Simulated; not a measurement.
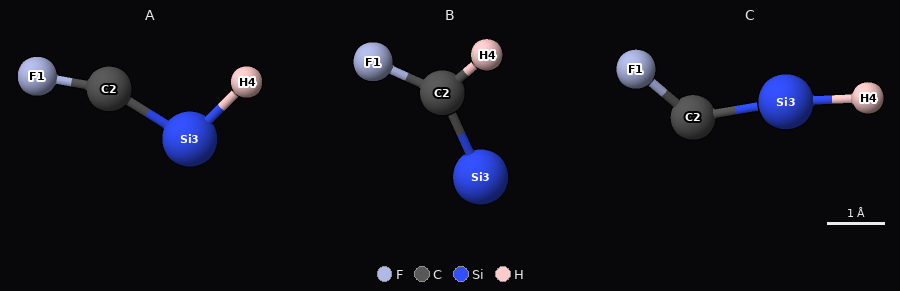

3 geometries from one relaxation of CHFSi, in shuffled order. Style: ball-and-stick. Shown at a tilt.

These are results of RKS PBE0-D4/def2-TZVP, not measurements. Set-up: force threshold 0.005 eV/Å; at most 200 steps.

Q: Order the frames from highest to lowest energy.

A: C, A, B. They are steps 0, 5, 25, at +64.3 kcal/mol, +26.4 kcal/mol relative to the last. The largest move after the best rigid fit is that of H4, 1.62 Å. Largest moves by element: H 1.62 Å, Si 1.48 Å, C 1.06 Å, F 0.67 Å. Among the contacts that change: C2–H4 3.170 → 1.103 Å, Si3–H4 1.458 → 2.370 Å, F1–C2 1.376 → 1.338 Å, C2–Si3 1.724 → 1.730 Å. New bonds form, among them: C2–H4 (3.17 → 1.10 Å). Bonds break, among them: Si3–H4 (1.46 → 2.37 Å). Among the angles between lasting bonds that change: F1–C2–Si3 120.4° → 136.5°. After 21 accepted moves (25 points after the start) the energy has fallen by 64.3 kcal/mol. Largest force component: 1.8 eV/Å at the start, 0.0032 eV/Å at the end. The line search rejected the trial steps at points 13, 15, 20, 23 of the run. Cost: 33 s on 2 threads of Arm Neoverse V1 (shared host).
